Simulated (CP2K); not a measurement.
# CH4BFO (SMILES OCBF): PM6

What is the vertical ionisation energy of CH4BFO at PM6? 

The results are computed with CP2K 2026.2.

5 further runs of the same task are left out: 3 that didn't finish, 2 set aside as unsound or not needed. Runs told in other sessions of the task aren't counted.

**1. The structure to begin with**

CH4BFO: 8 atoms, total charge 0, spin state singlet. As SMILES, `OCBF`. Geometry: relaxed at PBE0-D4/def2-TZVP. This is one conformer, not always the lowest.

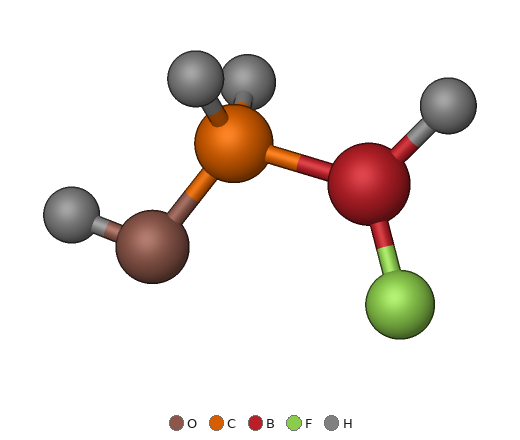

The structure, seen from a chosen angle (oxygen brown, carbon orange, boron red, fluorine green, hydrogen grey).

**2. A single-point energy at PM6**

The input, molecule.xyz:

```xyz
8

O     -1.240500     0.762600    -0.169300
C      0.117900     0.425000    -0.013600
B      0.368600    -1.112000     0.076000
F     -0.622900    -1.976700     0.007200
H     -1.319100     1.717500    -0.217300
H      0.563100     0.872000     0.893700
H      0.744200     0.799800    -0.843400
H      1.481000    -1.545400     0.210800
```

The input, job.inp:

```
&GLOBAL
  PROJECT job
  RUN_TYPE ENERGY
  PRINT_LEVEL MEDIUM
&END GLOBAL

&FORCE_EVAL
  METHOD Quickstep
  &DFT
    &QS
      METHOD PM6
      EPS_DEFAULT 1.0E-10
      &SE
        &COULOMB
          CUTOFF [angstrom] 50
          RC_RANGE [angstrom] 0
        &END COULOMB
        &EXCHANGE
          CUTOFF [angstrom] 50
          RC_RANGE [angstrom] 0
        &END EXCHANGE
      &END SE
    &END QS
    &POISSON
      PERIODIC NONE
      POISSON_SOLVER ANALYTIC
    &END POISSON
    &SCF
      SCF_GUESS ATOMIC
      EPS_SCF 1.0E-07
      MAX_SCF 80
      ADDED_MOS 8
      &DIAGONALIZATION
        ALGORITHM STANDARD
      &END DIAGONALIZATION
      &MIXING
        METHOD DIRECT_P_MIXING
        ALPHA 0.4
      &END MIXING
    &END SCF
    &PRINT
      &MOMENTS
        PERIODIC F
        REFERENCE COM
        MAX_MOMENT 1
      &END MOMENTS
      &MO ON
        ENERGIES T
        OCCUPATION_NUMBERS T
        NDIGITS 6
        &EACH
          QS_SCF 0
        &END EACH
        ADD_LAST NUMERIC
      &END MO
      &HIRSHFELD OFF
      &END HIRSHFELD
    &END PRINT
  &END DFT
  &SUBSYS
    &CELL
      ABC 18.8 19.7 17.7
      PERIODIC NONE
    &END CELL
    &TOPOLOGY
      COORD_FILE_NAME molecule.xyz
      COORD_FILE_FORMAT XYZ
      &CENTER_COORDINATES
      &END CENTER_COORDINATES
    &END TOPOLOGY
  &END SUBSYS
&END FORCE_EVAL
```

Run with:

```console
$ OMP_NUM_THREADS=1 cp2k.psmp -i job.inp -o job.out
```

The program printed:

```text
CP2K| version string:                                       CP2K version 2026.2
 CP2K| Input file name                                                   job.inp

 GLOBAL| Basis set file name                                           BASIS_SET
 GLOBAL| Potential file name                                           POTENTIAL
 GLOBAL| Coordinate file name                                       molecule.xyz
 GLOBAL| Method name                                                        CP2K
 GLOBAL| Project name                                                        job
 GLOBAL| Run type                                                         ENERGY
 GLOBAL| FFT library                                                       FFTW3
 GLOBAL| Diagonalization library                                       ScaLAPACK
 GLOBAL| Global print level                                               MEDIUM
 GLOBAL| Total number of message passing processes                             1
 GLOBAL| Number of threads for this process                                    1
 GLOBAL| CPU model name                                                  UNKNOWN

 CELL| Volume [angstrom^3]:                                          6555.372000
 CELL| Vector a [angstrom]:      18.800     0.000     0.000   |a| =    18.800000
 CELL| Vector b [angstrom]:       0.000    19.700     0.000   |b| =    19.700000
 CELL| Vector c [angstrom]:       0.000     0.000    17.700   |c| =    17.700000
 CELL| Angle (b,c), alpha [degree]:                                    90.000000
 CELL| Angle (a,c), beta  [degree]:                                    90.000000
 CELL| Angle (a,b), gamma [degree]:                                    90.000000
 CELL| Numerically orthorhombic:                                             YES
 CELL| Periodicity                                                          NONE

 GENERATE|  Preliminary Number of Bonds generated:                             0
 GENERATE|  Achieved consistency in connectivity generation.

                                   2008 - 2015

 SEMIEMPIRICAL|                             Coulomb Integral cutoff/taper values
 SEMIEMPIRICAL| Cutoff [a.u.]                                             94.486
 SEMIEMPIRICAL| Taper  [a.u.]                                             94.486
 SEMIEMPIRICAL| Range  [a.u.]                                              0.000

 SEMIEMPIRICAL|                            Exchange Integral cutoff/taper values
 SEMIEMPIRICAL| Cutoff [a.u.]                                             94.486
 SEMIEMPIRICAL| Taper  [a.u.]                                             94.486
 SEMIEMPIRICAL| Range  [a.u.]                                              0.000

 ATOMIC KIND INFORMATION

  1. Atomic kind: O                                     Number of atoms:       1

     Orbital Basis Set                                             Oxygen_STO-6G

       Number of orbital shell sets:                                           2
       Number of orbital shells:                                               2
       Number of primitive Cartesian functions:                               12
       Number of Cartesian basis functions:                                    4
       Number of spherical basis functions:                                    4
       Norm type:                                                              2

     AE Potential information for                                         Oxygen
       Gaussian exponent of the core charge distribution:               3.753049
       Electronic configuration (s p d ...):                       2   4   0   0

  2. Atomic kind: C                                     Number of atoms:       1

     Orbital Basis Set                                             Carbon_STO-6G

       Number of orbital shell sets:                                           2
       Number of orbital shells:                                               2
       Number of primitive Cartesian functions:                               12
       Number of Cartesian basis functions:                                    4
       Number of spherical basis functions:                                    4
       Norm type:                                                              2

     AE Potential information for                                         Carbon
       Gaussian exponent of the core charge distribution:               3.373250
       Electronic configuration (s p d ...):                       2   2   0   0

  3. Atomic kind: B                                     Number of atoms:       1

     Orbital Basis Set                                              Boron_STO-6G

       Number of orbital shell sets:                                           2
       Number of orbital shells:                                               2
       Number of primitive Cartesian functions:                               12
       Number of Cartesian basis functions:                                    4
       Number of spherical basis functions:                                    4
       Norm type:                                                              2

     AE Potential information for                                          Boron
       Gaussian exponent of the core charge distribution:               2.974420
       Electronic configuration (s p d ...):                       2   1   0   0

  4. Atomic kind: F                                     Number of atoms:       1

     Orbital Basis Set                                           Fluorine_STO-6G

       Number of orbital shell sets:                                           2
       Number of orbital shells:                                               2
       Number of primitive Cartesian functions:                               12
       Number of Cartesian basis functions:                                    4
       Number of spherical basis functions:                                    4
       Norm type:                                                              2

     AE Potential information for                                       Fluorine
       Gaussian exponent of the core charge distribution:               3.858025
       Electronic configuration (s p d ...):                       2   5   0   0

  5. Atomic kind: H                                     Number of atoms:       4

     Orbital Basis Set                                           Hydrogen_STO-6G

       Number of orbital shell sets:                                           1
       Number of orbital shells:                                               1
       Number of primitive Cartesian functions:                                6
       Number of Cartesian basis functions:                                    1
       Number of spherical basis functions:                                    1
       Norm type:                                                              2

     AE Potential information for                                       Hydrogen
       Gaussian exponent of the core charge distribution:              12.500000
       Electronic configuration (s p d ...):                       1   0   0   0

 MOLECULE KIND INFORMATION

 All atoms are their own molecule, skipping detailed information

 TOTAL NUMBERS AND MAXIMUM NUMBERS

  Total number of            - Atomic kinds:                                   5
                             - Atoms:                                          8
                             - Shell sets:                                    12
                             - Shells:                                        12
                             - Primitive Cartesian functions:                 72
                             - Cartesian basis functions:                     20
                             - Spherical basis functions:                     20

  Maximum angular momentum of the orbital basis functions:                     1

 MODULE QUICKSTEP: ATOMIC COORDINATES IN ANGSTROM

   Atom Kind Element         X             Y             Z       Z(eff)     Mass
      1    1 O     8      8.078550     10.742200      8.655550   6.0000  15.9994
      2    2 C     6      9.436950     10.404600      8.811250   4.0000  12.0107
      3    3 B     5      9.687650      8.867600      8.900850   3.0000  10.8110
      4    4 F     9      8.696150      8.002900      8.832050   7.0000  18.9984
      5    5 H     1      7.999950     11.697100      8.607550   1.0000   1.0079
      6    5 H     1      9.882150     10.851600      9.718550   1.0000   1.0079
      7    5 H     1     10.063250     10.779400      7.981450   1.0000   1.0079
      8    5 H     1     10.800050      8.434200      9.035650   1.0000   1.0079

 SCF PARAMETERS         Density guess:                                    ATOMIC
                        --------------------------------------------------------
                        max_scf:                                              80
                        max_scf_history:                                       0
                        max_diis:                                              4
                        --------------------------------------------------------
                        eps_scf:                                        1.00E-07
                        eps_scf_history:                                0.00E+00
                        eps_diis:                                       1.00E-01
                        eps_eigval:                                     1.00E-05
                        --------------------------------------------------------
                        level_shift [a.u.]:                             0.000000
                        added MOs                                         8    0
                        --------------------------------------------------------
                        Mixing method:                           DIRECT_P_MIXING
                        --------------------------------------------------------
                        No outer SCF

 PW_GRID| Information for grid number                                          1
 PW_GRID| Cutoff [a.u.]                                                      1.0
 PW_GRID| spherical cutoff:                                                   NO
 PW_GRID|   Bounds   1             -7       7                Points:          15
 PW_GRID|   Bounds   2             -9       8                Points:          18
 PW_GRID|   Bounds   3             -7       7                Points:          15
 PW_GRID| Volume element (a.u.^3)   10.92         Volume (a.u.^3)     44237.8436
 PW_GRID| Grid span                                                    FULLSPACE

 POISSON| Solver                                                        ANALYTIC
 POISSON| Periodicity                                                       NONE

 Extrapolation method: initial_guess

 Number of electrons:                                                         24
 Number of occupied orbitals:                                                 12
 Number of molecular orbitals:                                                20

 Number of orbital functions:                                                 20
 Number of independent orbital functions:                                     20

 SCF WAVEFUNCTION OPTIMIZATION

  Step     Update method      Time    Convergence         Total energy    Change
  ------------------------------------------------------------------------------
     1 P_Mix/Diag. 0.40E+00    0.0     0.75816500       -31.5081170517 -3.15E+01
     2 P_Mix/Diag. 0.40E+00    0.0     0.49510677       -33.2296247623 -1.72E+00
     3 P_Mix/Diag. 0.40E+00    0.0     0.31854951       -34.4504127132 -1.22E+00
     4 P_Mix/Diag. 0.40E+00    0.0     0.20448145       -35.2580713280 -8.08E-01
     5 P_Mix/Diag. 0.40E+00    0.0     0.13173912       -35.7729800497 -5.15E-01
     6 P_Mix/Diag. 0.40E+00    0.0     0.08551217       -36.0944297130 -3.21E-01
     7 DIIS/Diag.  0.87E-02    0.0     0.08686203       -36.2926480741 -1.98E-01
     8 DIIS/Diag.  0.19E-02    0.0     0.00116300       -36.6023690819 -3.10E-01
     9 DIIS/Diag.  0.23E-02    0.0     0.01064572       -36.6023606748  8.41E-06
    10 DIIS/Diag.  0.52E-02    0.0     0.01232520       -36.6021247146  2.36E-04
    11 DIIS/Diag.  0.11E-02    0.0     0.00283187       -36.6023699687 -2.45E-04
    12 DIIS/Diag.  0.31E-03    0.0     0.00099438       -36.6023799454 -9.98E-06
    13 DIIS/Diag.  0.63E-04    0.0     0.00017933       -36.6023810657 -1.12E-06
    14 DIIS/Diag.  0.29E-04    0.0     0.00010004       -36.6023811249 -5.92E-08
    15 DIIS/Diag.  0.81E-05    0.0     0.00003265       -36.6023811352 -1.03E-08
    16 DIIS/Diag.  0.26E-05    0.0     0.00001098       -36.6023811359 -7.13E-10
    17 DIIS/Diag.  0.75E-06    0.0     0.00000442       -36.6023811360 -6.45E-11
    18 DIIS/Diag.  0.31E-06    0.0     0.00000044       -36.6023811360 -1.23E-11
    19 DIIS/Diag.  0.22E-06    0.0     0.00000050       -36.6023811360 -8.81E-13
    20 DIIS/Diag.  0.11E-06    0.0     0.00000022       -36.6023811360 -4.19E-13
    21 DIIS/Diag.  0.88E-07    0.0     0.00000026       -36.6023811360  0.00E+00
    22 DIIS/Diag.  0.90E-07    0.0     0.00000011       -36.6023811360  4.26E-14
    23 DIIS/Diag.  0.61E-07    0.0     0.00000007       -36.6023811360 -7.11E-14

  *** SCF run converged in    23 steps ***

  Core-core repulsion energy [eV]:                           1400.70843858542912
  Core Hamiltonian energy [eV]:                             -1654.10780781895255
  Two-electron integral energy [eV]:                        -1485.20414784379614
  Electronic energy [eV]:                                   -2396.70988174085051

  Total energy [eV]:                                         -996.00144315542138

  Atomic reference energy [eV]:                               990.74519352963193
  Heat of formation [kcal/mol]:                              -121.21200551552428

 MO| EIGENVALUES AND OCCUPATION NUMBERS
 MO|
 MO|  Index      Eigenvalue [a.u.]        Eigenvalue [eV]             Occupation
 MO|      1              -1.504537             -40.940522               2.000000
 MO|      2              -1.108470             -30.162993               2.000000
 MO|      3              -0.902802             -24.566493               2.000000
 MO|      4              -0.678660             -18.467287               2.000000
 MO|      5              -0.661541             -18.001434               2.000000
 MO|      6              -0.597107             -16.248104               2.000000
 MO|      7              -0.589212             -16.033273               2.000000
 MO|      8              -0.555254             -15.109232               2.000000
 MO|      9              -0.543021             -14.776342               2.000000
 MO|     10              -0.469661             -12.780113               2.000000
 MO|     11              -0.414028             -11.266263               2.000000
 MO|     12              -0.385828             -10.498910               2.000000
 MO|     13               0.015804               0.430054               0.000000
 MO|     14               0.070258               1.911814               0.000000
 MO|     15               0.099473               2.706809               0.000000
 MO|     16               0.150178               4.086555               0.000000
 MO|     17               0.182819               4.974747               0.000000
 MO|     18               0.195580               5.322003               0.000000
 MO|     19               0.203156               5.528157               0.000000
 MO|     20               0.212409               5.779943               0.000000
 MO| Sum:                                                              24.000000
 MO| E(Fermi):           -0.385828 a.u.        -10.498910 eV
 MO| Band gap:            0.401632 a.u.         10.928964 eV

 POPULATION ANALYSIS

  # Atom   Element   Kind        Atomic population                    Net charge
       1      O         1                 6.501762                     -0.501762
       2      C         2                 4.212766                     -0.212766
       3      B         3                 2.616853                      0.383147
       4      F         4                 7.252675                     -0.252675
       5      H         5                 0.704082                      0.295918
       6      H         5                 0.869516                      0.130484
       7      H         5                 0.869522                      0.130478
       8      H         5                 0.972825                      0.027175
 # Total charge                          24.000000                     -0.000000

 SE_DIPOLE| Dipole type                                             non-periodic
 SE_DIPOLE| Moment [a.u.]          -1.07046217      -0.77206002      -0.07975296
 SE_DIPOLE| Moment [Debye]         -2.72084318      -1.96238065      -0.20271179
 SE_DIPOLE| Derivative [a.u.]       0.00000000       0.00000000       0.00000000

 ENERGY| Total FORCE_EVAL ( QS ) energy [hartree]            -36.602381135990825

 MEMORY| Estimated peak process memory [MiB]                                 138

 -------------------------------------------------------------------------------
 ----                             MULTIGRID INFO                            ----
 -------------------------------------------------------------------------------
 total grid count     :          2970              cutoff [a.u.]            1.00

 -------------------------------------------------------------------------------
 -                                                                             -
 -                                T I M I N G                                  -
 -                                                                             -
 -------------------------------------------------------------------------------
 SUBROUTINE                       CALLS  ASD         SELF TIME        TOTAL TIME
                                MAXIMUM       AVERAGE  MAXIMUM  AVERAGE  MAXIMUM
 CP2K                                 1  1.0    0.002    0.002    0.034    0.034
 qs_energies                          1  2.0    0.000    0.000    0.026    0.026
 scf_env_do_scf                       1  3.0    0.000    0.000    0.024    0.024
 scf_env_do_scf_inner_loop           23  4.0    0.001    0.001    0.024    0.024
 qs_scf_new_mos                      23  5.0    0.000    0.000    0.017    0.017
 calculate_dm_sparse                 23  6.0    0.000    0.000    0.010    0.010
 cp_dbcsr_plus_fm_fm_t               23  7.0    0.000    0.000    0.010    0.010
 dbcsr_multiply_generic              23  8.0    0.001    0.001    0.008    0.008
 qs_ks_update_qs_env                 23  5.0    0.000    0.000    0.005    0.005
 rebuild_ks_matrix                   23  6.0    0.000    0.000    0.005    0.005
 build_se_fock_matrix                23  7.0    0.000    0.000    0.005    0.005
 make_m2s                            46  9.0    0.000    0.000    0.004    0.004
 build_fock_matrix_coulomb           23  8.0    0.001    0.001    0.004    0.004
 qs_init_subsys                       1  2.0    0.001    0.001    0.003    0.003
 dbcsr_finalize                     404 10.2    0.001    0.001    0.003    0.003
 -------------------------------------------------------------------------------

 -------------------------------------------------------------------------------
```

It took 0.24 s on 1 thread of Arm Neoverse V2, shared host.

(Continued in part 2 of 2.)
